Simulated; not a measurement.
# Fe(100) / 3 layers MgO / Al(100): current against voltage

Aim: the current through Fe(100) / 3 layers MgO / Al(100) against voltage, with the density solved under bias.

Program: an electronic-structure code. Level of theory: plane-wave DFT, PBE+D3(BJ), PAW files, collinear spin; relaxation of a short slab with its lowest layers held; PAW set soft_1, in the first sound run; inputs show where later runs differ. Results are calculated unless marked as measured.

## 1. Starting point

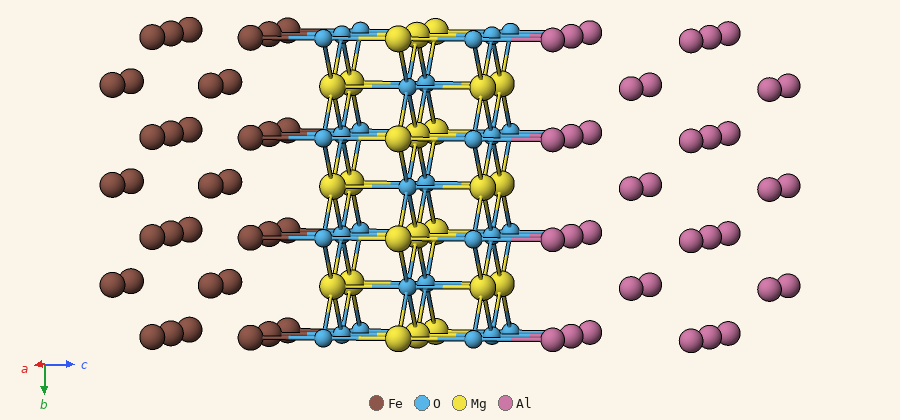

Start, viewed from the side, with the c axis across the page; iron brown, oxygen blue, magnesium yellow, aluminium pink. 2×3×1 cells are drawn. Some periodic images of atoms are drawn too.

The cell holds 14 atoms: 4 Fe, 3 O, 3 Mg and 4 Al. Its edges and angles: a = 2.866 Å, b = 2.866 Å, c = 34.163 Å, α = 90.0°, β = 90.0°, γ = 90.0°. It derives from MgO and Al and Fe. Vacuum lies along c.

As a file:

```cif
data_structure
_symmetry_space_group_name_H-M 'P 1'
_symmetry_Int_Tables_number 1
_cell_length_a 2.8665
_cell_length_b 2.8665
_cell_length_c 34.1629
_cell_angle_alpha 90.000
_cell_angle_beta 90.000
_cell_angle_gamma 90.000
_cell_volume 280.71
loop_
_atom_site_label
_atom_site_type_symbol
_atom_site_fract_x
_atom_site_fract_y
_atom_site_fract_z
_atom_site_occupancy
Fe1 Fe 0.50000 0.50000 0.17563 1
Fe2 Fe 0.00000 0.00000 0.21758 1
Fe3 Fe 0.50000 0.50000 0.25954 1
Fe4 Fe 0.00000 0.00000 0.30149 1
O5 O 0.00000 0.00000 0.36358 1
Mg6 Mg 0.50000 0.50000 0.36358 1
O7 O 0.50000 0.50000 0.42763 1
Mg8 Mg 0.00000 0.00000 0.42763 1
O9 O 0.00000 0.00000 0.49168 1
Mg10 Mg 0.50000 0.50000 0.49168 1
Al11 Al 0.00000 0.00000 0.55934 1
Al12 Al 0.50000 0.50000 0.61841 1
Al13 Al 0.00000 0.00000 0.67748 1
Al14 Al 0.50000 0.50000 0.73656 1
```

## 2. Relaxing the junction's middle

The distances at the junction aren't known in advance. A short slab of four layers a side finds them cheaply; its lowest layers are held. D3(BJ) dispersion is added in case the barrier binds weakly; it also acts between the metal's atoms, where it tends to overbind.

Contents of input.yaml:

```yaml
crystal:
  lattice:
    - [2.8665, 0.0, 0.0]
    - [0.0, 2.8665, 0.0]
    - [0.0, 0.0, 34.1628553319]
  atoms:
    - { symbol: Fe, position: [0.5, 0.5, 0.1756293478], spin: 3.0 }
    - { symbol: Fe, position: [0.0, 0.0, 0.2175828082], spin: 3.0 }
    - { symbol: Fe, position: [0.5, 0.5, 0.2595362687], spin: 3.0 }
    - { symbol: Fe, position: [0.0, 0.0, 0.3014897291], spin: 3.0 }
    - { symbol: O, position: [0.0, 0.0, 0.3635814627] }
    - { symbol: Mg, position: [0.5, 0.5, 0.3635814627] }
    - { symbol: O, position: [0.5, 0.5, 0.4276324197] }
    - { symbol: Mg, position: [0.0, 0.0, 0.4276324197] }
    - { symbol: O, position: [0.0, 0.0, 0.4916833768] }
    - { symbol: Mg, position: [0.5, 0.5, 0.4916833768] }
    - { symbol: Al, position: [0.0, 0.0, 0.5593350264] }
    - { symbol: Al, position: [0.5, 0.5, 0.6184086771] }
    - { symbol: Al, position: [0.0, 0.0, 0.6774823277] }
    - { symbol: Al, position: [0.5, 0.5, 0.7365559783] }
magnetization:
  spin_polarized: true
kpoints:
  mp_grid: { grid: [9, 9, 1] }
hamiltonian:
  xc: pbe
  dispersion: d3bj
  pseudopotentials: { kind: paw, paw: { folder: soft_1 } }
scf:
  occupations: { method: fermi_dirac, width: 0.1 }
relax:
  f_tol: 0.03
  max_steps: 80
  constraints: [{ sites: [0, 1] }]
output:
  write_potential: true
  write_density: true
  volumetric_format: npy
```

The run is started by

```console
dft run input.yaml --threads 4 --pin off --max-ram 15360MiB --backend cpu --events-out ev --progress --plain --runs-dir out
```

Numbers of over 12 decimals in the logs are rounded to 6 here.

What it wrote:

```text
Engine: dft, aarch64-unknown-linux-gnu
Pseudopotentials: kind: paw
Pseudopotential: Fe, paw, valence charge 16, recommended cutoff 420 eV (normal), soft_1/Fe.paw
Pseudopotential: O, paw, valence charge 6, recommended cutoff 420 eV (normal), soft_1/O.paw
Pseudopotential: Mg, paw, valence charge 10, recommended cutoff 420 eV (normal), soft_1/Mg.paw
Pseudopotential: Al, paw, valence charge 3, recommended cutoff 420 eV (normal), soft_1/Al.paw
Functional definition: PBE
  parameter kappa = 0.804
  parameter beta = 0.066725
  exchange = pbe_x(kappa = kappa, mu = beta*pi^2/3)
  correlation = pbe_c(beta = beta)
Crystal: 14 atoms, lattice volume = 280.710 Å³
Basis set: ecut = 420 eV, 5487 PW (Γ), exchange–correlation on 40×40×480 points (8 copies of the dense FFT grid, shifted against one another)
Bands: 82, of which v1, the nominal top of the filled ones, is band 62 counted from 1 (61 counted from 0)
Symmetry: 8 space group operations
Space group: P4mm (ITA 99), of the structure as read, at distance tolerance 6.5e-5 Å
Magnetic group: BNS 99.163 (UNI 823), of the structure as read, at distance tolerance 6.5e-5 Å
k-points: 15 of 81
Non-local potential: Fe, projectors of the file, l = 0: 3, l = 1: 2, l = 2: 3, l = 3: 1
Non-local potential: O, projectors of the file, l = 0: 2, l = 1: 2, l = 2: 1
Non-local potential: Mg, projectors of the file, l = 0: 3, l = 1: 2, l = 2: 1
Non-local potential: Al, projectors of the file, l = 0: 2, l = 1: 2, l = 2: 1
PAW form: soft (Blöchl's): semilocal exchange-correlation on the pseudo side does not see the compensation charge
PAW one-centre angular grid: Fe, 590 points (default); XC on 64 Gauss nodes
PAW one-centre angular grid: O, 110 points (default); XC on 64 Gauss nodes
PAW one-centre angular grid: Mg, 110 points (default); XC on 64 Gauss nodes
PAW one-centre angular grid: Al, 110 points (default); XC on 64 Gauss nodes
Initial density: superposition of atomic densities (neutral atoms: chi_scale 0, normalization atom)
Starting moments: Σ|m| = 12 μB on 4 of 14 sites
Initial wavefunctions: pseudopotential atomic-orbital guess
Functional: x = pbe(κ = 0.804, μ = 0.219515), c = pbe(β = 0.066725)
SCF iter   1: F=—  HF=-27557.791171 eV  |F-HF|=—  |Δ(HF+E_count)|=         —  Δρ=4.41e-2 (↑4.02e-2 ↓4.41e-2)  dr2=4.36e1  dr2_m=3.80e-1  M=11.301 μB ∫|m|=11.442 μB  β_m=0.30  ethr=3.10e-3  ⟨swp⟩=10.1  Hψ=11887  notcnv=0  defer=50
Mixer restart at iter 1: flushing history
preconditioner: auto → LDOS  [metal: Δε(μ)=0.006 eV  Ē_g=7.782 eV  σ=0.100 eV  W_gap=0.02  n_scr=68 (ndim 8)  ℏωp=17.5 eV  f_vac=0.338  D(μ)=7.91/eV (n_scr^D=44)]
spin=Collinear: LDOS preconditioning applied to the charge; magnetization (m = ρ↑ − ρ↓) channel mixes plain (no charge-response kernel on spin).
SCF iter   2: F=—  HF=-27553.212527 eV  |F-HF|=—  |Δ(HF+E_count)|=    4.58e0  Δρ=1.98e-2 (↑1.66e-2 ↓1.98e-2)  dr2=7.34e0  dr2_m=2.31e-1  M=11.319 μB ∫|m|=11.544 μB  β_m=0.38  ethr=3.10e-3  ⟨swp⟩=3.0  Hψ=4564  notcnv=0  defer=132
SCF iter   3: F=—  HF=-27553.830657 eV  |F-HF|=—  |Δ(HF+E_count)|=   6.18e-1  Δρ=1.00e-2 (↑6.86e-3 ↓1.00e-2)  dr2=3.26e0  dr2_m=6.39e-2  M=11.214 μB ∫|m|=11.548 μB  β_m=0.47  ethr=3.10e-3  ⟨swp⟩=2.5  Hψ=4219  notcnv=0  defer=140
SCF iter   4: F=—  HF=-27554.124866 eV  |F-HF|=—  |Δ(HF+E_count)|=   2.94e-1  Δρ=5.43e-3 (↑4.53e-3 ↓5.43e-3)  dr2=2.21e0  dr2_m=2.21e-2  M=11.101 μB ∫|m|=11.500 μB  β_m=0.65  ethr=2.63e-3  ⟨swp⟩=1.8  Hψ=2744  notcnv=0  defer=139
SCF iter   5: F=—  HF=-27554.389406 eV  |F-HF|=—  |Δ(HF+E_count)|=   2.65e-1  Δρ=5.39e-3 (↑5.39e-3 ↓2.58e-3)  dr2=1.87e-1  dr2_m=1.19e-2  M=10.799 μB ∫|m|=11.320 μB  β_m=0.53  ethr=1.78e-3  ⟨swp⟩=2.3  Hψ=3336  notcnv=0  defer=143
SCF iter   6: F=—  HF=-27554.353575 eV  |F-HF|=—  |Δ(HF+E_count)|=         —  Δρ=2.86e-3 (↑1.96e-3 ↓2.86e-3)  dr2=1.23e-1  dr2_m=1.40e-2  M=10.707 μB ∫|m|=11.232 μB  β_m=0.53  ethr=1.51e-4  ⟨swp⟩=2.2  Hψ=3989  notcnv=0  defer=154
SCF iter   7: F=—  HF=-27554.351410 eV  |F-HF|=—  |Δ(HF+E_count)|=   2.17e-3  Δρ=1.33e-3 (↑1.21e-3 ↓1.33e-3)  dr2=1.14e-2  dr2_m=3.90e-3  M=10.722 μB ∫|m|=11.243 μB  β_m=0.76  ethr=9.89e-5  ⟨swp⟩=1.1  Hψ=2483  notcnv=0  defer=155
SCF iter   8: F=—  HF=-27554.353005 eV  |F-HF|=—  |Δ(HF+E_count)|=   1.60e-3  Δρ=7.70e-4 (↑6.48e-4 ↓7.70e-4)  dr2=4.24e-3  dr2_m=4.22e-5  M=10.722 μB ∫|m|=11.244 μB  β_m=0.61  ethr=9.18e-6  ⟨swp⟩=2.1  Hψ=3489  notcnv=0  defer=156
SCF iter   9: F=—  HF=-27554.351967 eV  |F-HF|=—  |Δ(HF+E_count)|=   1.04e-3  Δρ=1.39e-4 (↑1.39e-4 ↓1.33e-4)  dr2=2.83e-4  dr2_m=2.60e-5  M=10.716 μB ∫|m|=11.239 μB  β_m=0.69  ethr=3.42e-6  ⟨swp⟩=2.4  Hψ=3511  notcnv=0  defer=156
SCF iter  10: F=—  HF=-27554.351975 eV  |F-HF|=—  |Δ(HF+E_count)|=   7.96e-6  Δρ=7.45e-5 (↑5.15e-5 ↓7.45e-5)  dr2=1.36e-4  dr2_m=3.38e-6  M=10.716 μB ∫|m|=11.238 μB  β_m=0.65  ethr=2.28e-7  ⟨swp⟩=2.6  Hψ=3649  notcnv=0  defer=156
SCF iter  11: F=—  HF=-27554.351973 eV  |F-HF|=—  |Δ(HF+E_count)|=   2.32e-6  Δρ=6.25e-5 (↑2.89e-5 ↓6.25e-5)  dr2=5.21e-5  dr2_m=1.28e-6  M=10.715 μB ∫|m|=11.236 μB  β_m=0.73  ethr=1.10e-7  ⟨swp⟩=1.3  Hψ=2580  notcnv=0  defer=156
SCF iter  12: F=-27554.351966 eV  HF=-27554.351973 eV  |F-HF|=6.77e-6  |Δ(HF+E_count)|=   4.75e-7  Δρ=1.59e-5 (↑1.25e-5 ↓1.59e-5)  dr2=7.01e-6  dr2_m=8.41e-8  M=10.716 μB ∫|m|=11.237 μB  ethr=1.81e-8  ⟨swp⟩=12.0  Hψ=21368  notcnv=0
WARN: dispersion: an atom stands within reach of a switch of its C6 between two reference coordination numbers of its element: through that C6 alone, e_disp changes by 0.025 eV or more while the distances to its neighbours run over a stretch of 0.05 Å that contains this geometry (sites counted from 0 in the run's list of atoms or, in a supercell that it derives, in that cell's: here a list of 14) — site 0 (Fe): coordination number 5.413 (about 4.92 to 5.90 with every neighbour 0.05 Å farther or nearer), switch near 5.393 between the references 9.138 (weight 0.77) and 1.648 (weight 0.23), e_disp changing by some 0.15 eV. [rest of the remark cut]
SCF 1 converged in 12 iterations: F = -27554.351966 eV  dr2 = 7.01e-6
  greatest PAW one-centre occupation: 1.001 electrons in one spin orbital (limit 2), on the Fe atom at site 3 (counted from 0), in its partial waves of l = 1
relax step   1: F+E_penalty+E_count = -27554.35196649 eV  Δ(F+E_penalty+E_count) = +0.000e0 eV  max|allowed force component| = 2.481e0 eV/Å  Δτ_max = 0.0000 Å  (12 SCF iters, dr2 threshold 2.25e-5 eV, accepted)
Initial density: handed on by an earlier stage of this run
Starting moments: Σ|m| = 12 μB on 4 of 14 sites; this step starts from the density that it was given
[...]
relax step  12: F+E_penalty+E_count = -27554.57409780 eV  Δ(F+E_penalty+E_count) = -7.309e-5 eV  max|allowed force component| = 4.108e-2 eV/Å  Δτ_max = 0.0102 Å  (10 SCF iters, accepted)
SCF iter   1: F=—  HF=-27554.574238 eV  |F-HF|=—  |Δ(HF+E_count)|=         —  Δρ=1.43e-4 (↑1.40e-4 ↓1.43e-4)  dr2=4.22e-4  dr2_m=2.76e-5  M=10.688 μB ∫|m|=11.209 μB  β_m=0.65  ethr=2.20e-6  ⟨swp⟩=2.3  Hψ=4550  notcnv=0  defer=168
preconditioner: auto → LDOS  [metal: Δε(μ)=0.049 eV  Ē_g=8.060 eV  σ=0.100 eV  W_gap=0.12  n_scr=20 (ndim 8)  ℏωp=18.3 eV  f_vac=0.327  D(μ)=7.62/eV (n_scr^D=36)]
spin=Collinear: LDOS preconditioning applied to the charge; magnetization (m = ρ↑ − ρ↓) channel mixes plain (no charge-response kernel on spin).
SCF iter   2: F=—  HF=-27554.574127 eV  |F-HF|=—  |Δ(HF+E_count)|=   1.10e-4  Δρ=5.92e-5 (↑5.64e-5 ↓5.92e-5)  dr2=1.55e-4  dr2_m=2.76e-6  M=10.686 μB ∫|m|=11.207 μB  β_m=0.46  ethr=3.41e-7  ⟨swp⟩=2.0  Hψ=3564  notcnv=0  defer=168
SCF iter   3: F=—  HF=-27554.574127 eV  |F-HF|=—  |Δ(HF+E_count)|=   2.71e-7  Δρ=5.68e-5 (↑5.68e-5 ↓3.60e-5)  dr2=4.02e-5  dr2_m=3.60e-6  M=10.688 μB ∫|m|=11.209 μB  β_m=0.48  ethr=1.25e-7  ⟨swp⟩=2.0  Hψ=3061  notcnv=0  defer=168
SCF iter   4: F=—  HF=-27554.574127 eV  |F-HF|=—  |Δ(HF+E_count)|=   1.57e-7  Δρ=1.88e-5 (↑1.39e-5 ↓1.88e-5)  dr2=1.49e-5  dr2_m=2.96e-7  M=10.687 μB ∫|m|=11.208 μB  β_m=0.47  ethr=3.24e-8  ⟨swp⟩=2.0  Hψ=3229  notcnv=0  defer=168
SCF iter   5: F=—  HF=-27554.574128 eV  |F-HF|=—  |Δ(HF+E_count)|=   4.15e-7  Δρ=7.89e-6 (↑7.89e-6 ↓6.06e-6)  dr2=4.91e-7  dr2_m=1.04e-7  M=10.687 μB ∫|m|=11.209 μB  β_m=0.51  ethr=1.20e-8  ⟨swp⟩=2.0  Hψ=3079  notcnv=0  defer=168
SCF iter   6: F=—  HF=-27554.574128 eV  |F-HF|=—  |Δ(HF+E_count)|=   5.36e-8  Δρ=5.28e-6 (↑5.28e-6 ↓3.51e-6)  dr2=5.35e-8  dr2_m=4.46e-8  M=10.688 μB ∫|m|=11.209 μB  β_m=0.69  ethr=3.96e-10  ⟨swp⟩=2.0  Hψ=3438  notcnv=0  defer=168
SCF iter   7: F=—  HF=-27554.574128 eV  |F-HF|=—  |Δ(HF+E_count)|=   3.12e-8  Δρ=4.24e-6 (↑3.35e-6 ↓4.24e-6)  dr2=2.47e-7  dr2_m=3.46e-9  M=10.688 μB ∫|m|=11.209 μB  β_m=0.58  ethr=4.31e-11  ⟨swp⟩=2.3  Hψ=4244  notcnv=0  defer=168
SCF iter   8: F=-27554.574128 eV  HF=-27554.574128 eV  |F-HF|=5.43e-8  |Δ(HF+E_count)|=   1.26e-8  Δρ=1.15e-6 (↑1.15e-6 ↓8.07e-7)  dr2=5.50e-8  dr2_m=2.70e-10  M=10.688 μB ∫|m|=11.209 μB  ethr=4.31e-11  ⟨swp⟩=7.6  Hψ=15501  notcnv=0
WARN: dispersion: an atom stands within reach of a switch of its C6 between two reference coordination numbers of its element: through that C6 alone, e_disp changes by 0.025 eV or more while the distances to its neighbours run over a stretch of 0.05 Å that contains this geometry (sites counted from 0 in the run's list of atoms or, in a supercell that it derives, in that cell's: here a list of 14) — site 0 (Fe): coordination number 5.338 (about 4.86 to 5.82 with every neighbour 0.05 Å farther or nearer), switch near 5.393 between the references 1.648 (weight 0.96) and 9.138 (weight 0.04), e_disp changing by some 0.15 eV. [rest of the remark cut]
SCF 13 converged in 8 iterations: F = -27554.574128 eV  dr2 = 5.50e-8
relax step  13: F+E_penalty+E_count = -27554.57412773 eV  Δ(F+E_penalty+E_count) = -2.993e-5 eV  max|allowed force component| = 2.008e-2 eV/Å  Δτ_max = 0.0056 Å  (8 SCF iters, accepted)
NSCF: frozen V_eff on 15 k-points
the band table was solved once a step of the walk had ended and its energy, with any forces and stress, was formed, with the checks that follow a solve (13509 applications of the Hamiltonian). They found nothing against the state; the energy, forces and stress were not computed again (output.eigenvalues in the input reference)
WARN: The output density's exchange-correlation potential varies sharply where the density is thin. Do not read a vacuum level from v_tot or v_xc, or from such a field of the output density. On a cell that repeats whose density bears no net charge and no dipole along the vacuum's axis use v_es (v_loc + v_h of the components); under efield.dipole_correction with no amplitude use v_es + v_field, which holds any externa [...]
SCF converged after 8 iterations
Magnetization: 10.6876 μB (67.3438 up, 56.6562 down)
Absolute magnetization: 11.2091 μB (∫|ρ↑−ρ↓|, with the PAW one-centre terms)
Spin contamination: 0.3301 ħ² per cell (⟨S²⟩ above its minimum at these occupations)
Per-site moments (μB) at R_I (Å): [(2.963197, 1.024016), (2.496401, 1.024016), (2.470988, 0.996262), (2.559567, 0.844531), (0.035327, 0.836498), (-0.00309215, 0.836498), (0.000893542, 0.837833), (0.000458372, 0.837833), (-0.000114454, 0.839028), (7.156637048253443e-6, 0.839028), (-2.0726285529264123e-5, 1.182431), (-1.4158512037320712e-5, 1.182431), (-1.2080927659178765e-5, 1.182431), (-1.2731464227954593e-5, 1.182431)]
Free energy (F): -27554.574128 eV
Harris-Foulkes:  -27554.574128 eV  (|F-HF|=5.43e-8)
Internal energy: -27554.329582 eV  (E = F + TS)
E sigma→0 (E₀):  -27554.451855 eV
Entropy (-TS):   -0.244545 eV (-17.468 meV/atom)
Fermi energy:    5.510107 eV
--- Per-component energies (eV) ---
  E_band       = -2805.675325
  E_kinetic    = 2131.054497
  E_local      = -296822.050016  (includes V_loc(G=0)·N_el)
  E_nonlocal   = 1949.374265
  E_hartree    = 146289.009143
  E_xc         = -887.632725
  E_vxc        = -1061.720044  (∫ρ·V_xc dr)
  E_paw        = -8800.716613  (= ΣΔE_a)
  E_vpaw       = -1580.278156  (= ΣTr[D̂ρ^β])
  E_aug_tail   = -0.001974  (compensation charges beyond the density's cutoff)
  E_ewald      = 128590.620807
  E_disp       = -3.986966  (pairwise vdW)
  E_smearing   = -0.244545  (= −TS)
  E_closure    = -0.000000  (closes the sum)
  Σ components = -27554.574128   (vs F -27554.574128, Δ=0.00e0)
--- Forces (eV/Å), atoms counted from 1 ---
  atom   1  Fe     0.00000000     0.00000000    -0.44946414
  atom   2  Fe     0.00000000     0.00000000     0.47697008
  atom   3  Fe     0.00000000     0.00000000    -0.02008036
  atom   4  Fe     0.00000000     0.00000000    -0.00613907
  atom   5  O      0.00000000     0.00000000     0.00260683
  atom   6  Mg    -0.00000000     0.00000000    -0.01412927
  atom   7  O      0.00000000     0.00000000     0.00059702
  atom   8  Mg     0.00000000     0.00000000     0.00769282
  atom   9  O      0.00000000     0.00000000     0.00049027
  atom  10  Mg     0.00000000     0.00000000     0.00085889
  atom  11  Al     0.00000000     0.00000000     0.00125928
  atom  12  Al     0.00000000     0.00000000     0.00026843
  atom  13  Al    -0.00000000     0.00000000    -0.00001734
  atom  14  Al     0.00000000     0.00000000    -0.00089857
  max |Σ_I F_I| component: 1.49e-5 eV/Å
--- Band table (eV; the first three rows and the last of 30) ---
  k-point 0 ↑: bands = [... 58 lower, 3.6673, 3.7838, 3.7838, 3.9324, 4.4957, 4.5580, 4.8552, 4.8552, ... 16 higher]
  k-point 1 ↑: bands = [... 58 lower, 3.8454, 3.8617, 4.0039, 4.0452, 4.3465, 4.4814, 4.7423, 5.0044, ... 16 higher]
  k-point 2 ↑: bands = [... 58 lower, 3.9263, 4.0626, 4.2013, 4.2910, 4.2930, 4.3881, 4.6085, 5.0509, ... 16 higher]
  k-point 14 ↓: bands = [... 58 lower, 6.3203, 6.3899, 6.4680, 6.8042, 6.8793, 7.0947, 7.1392, 7.3512, ... 16 higher]
--- Relaxed structure (13 steps of the walk, 12 accepted, 0 SCFs on fresh bases) ---
  F+E_penalty+E_count = -27554.57412773 eV   max|allowed force component| = 2.008e-2 eV/Å
  atoms:
    - { symbol: Fe, position: [0.5, 0.5, 0.1756293478] }
    - { symbol: Fe, position: [0.0, 0.0, 0.2175828082] }
    - { symbol: Fe, position: [0.5, 0.5, 0.261350] }
    - { symbol: Fe, position: [0, 0.0, 0.299792] }
    - { symbol: O, position: [0, 0.0, 0.359721] }
    - { symbol: Mg, position: [0.5, 0.5, 0.361540] }
    - { symbol: O, position: [0.5, 0.5, 0.422676] }
    - { symbol: Mg, position: [0, 0.0, 0.426493] }
    - { symbol: O, position: [0, 0.0, 0.487225] }
    - { symbol: Mg, position: [0.5, 0.5, 0.492190] }
    - { symbol: Al, position: [0, 0.0, 0.571298] }
    - { symbol: Al, position: [0.5, 0.5, 0.631458] }
    - { symbol: Al, position: [0, 0.0, 0.692616] }
    - { symbol: Al, position: [0.5, 0.5, 0.752841] }
```

The job ended after 4.7 min (4 threads of Arm Neoverse V1, shared host; peak memory 1.1 GiB; 19 min of CPU time).

The steps of the relaxation:

```csv
step,energy less that of the first step (eV),largest force component (eV/Å)
1,0.0000,2.4809
2,-0.0985,0.4763
3,-0.1498,0.3448
4,-0.0724,1.1476
5,-0.1883,0.1839
6,-0.2032,0.1511
7,-0.2138,0.2481
8,-0.2184,0.0412
9,-0.2195,0.1255
10,-0.2215,0.0572
11,-0.2221,0.0380
12,-0.2221,0.0411
13,-0.2222,0.0201
```

Relaxation step 4 was tried and not accepted.

The run keeps the 8 symmetry operations that it works with, so distortions that break them were not tested.

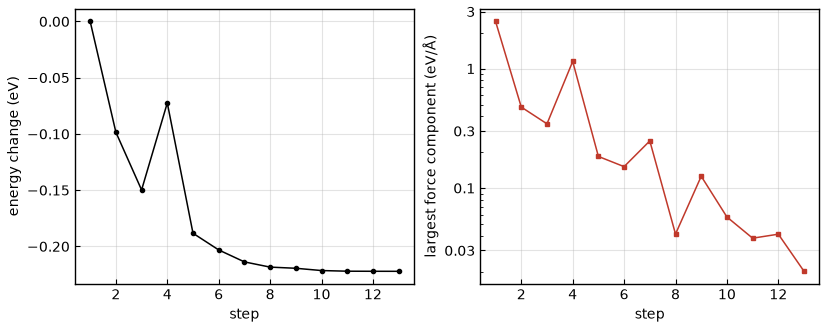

Energy and largest force along the relaxation.

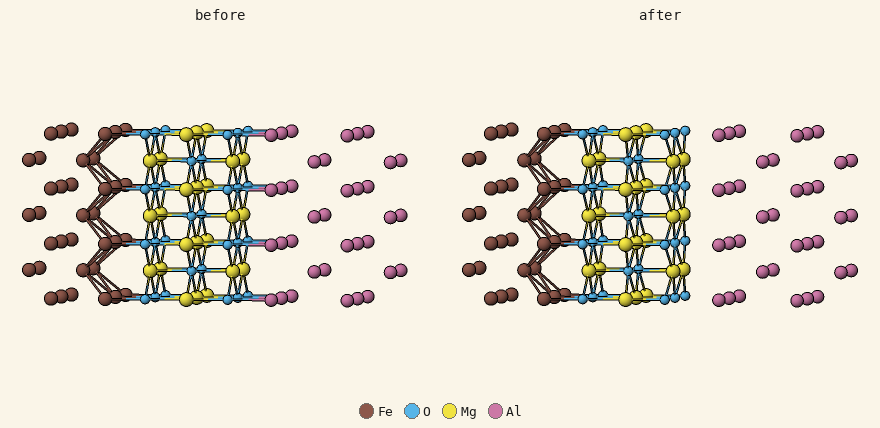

The structure before and after the relaxation, drawn at the same scale.

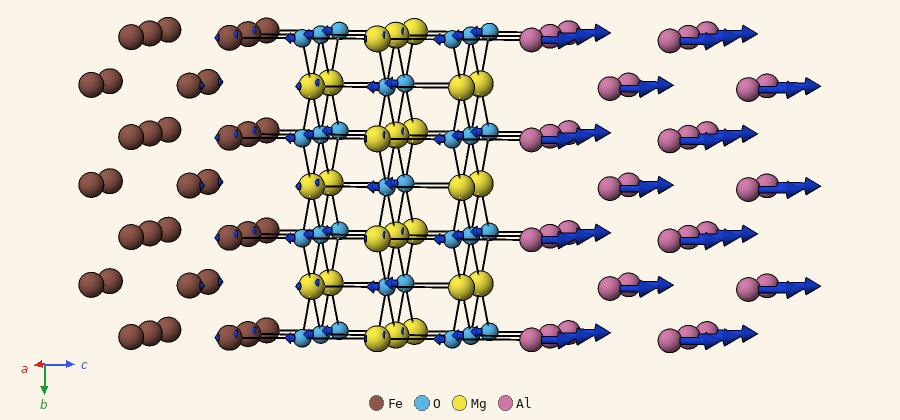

Displacements in the relaxation, exaggerated; the longest in the cell stands for 0.56 Å. 2×3×1 cells are drawn. Some periodic images of atoms are drawn too.

The atoms that moved most (Å):

| atom | dx | dy | dz | length |
| --- | --- | --- | --- | --- |
| Al14 | 0.000 | 0.000 | 0.556 | 0.556 |
| Al13 | 0.000 | 0.000 | 0.517 | 0.517 |
| Al12 | 0.000 | 0.000 | 0.446 | 0.446 |
| Al11 | 0.000 | 0.000 | 0.409 | 0.409 |
| O7 | 0.000 | 0.000 | -0.169 | 0.169 |
| O9 | 0.000 | 0.000 | -0.152 | 0.152 |
| O5 | 0.000 | 0.000 | -0.132 | 0.132 |
| Mg6 | 0.000 | 0.000 | -0.070 | 0.070 |

This step gave:

```
free energy             : -27554.5741 eV
energy at zero smearing : -27554.4519 eV
Fermi energy            : 5.510 eV
magnetization           : 10.69 μB
absolute magnetization  : 11.21 μB
```

The largest force component on a free atom ends at 0.020 eV/Å, under the tolerance of 0.03, after 13 steps.

[end of part 1 of 3]

[Logs are printed without paths, hosts, clocks, repeated set-up lines and the standing remarks that a program may print on its own settings, such as how far it seeks lower states.]

[Hosts, paths, dates, database ids (printed as entryN), source tags and the programs' standing remarks are cut or masked in the printed files.]
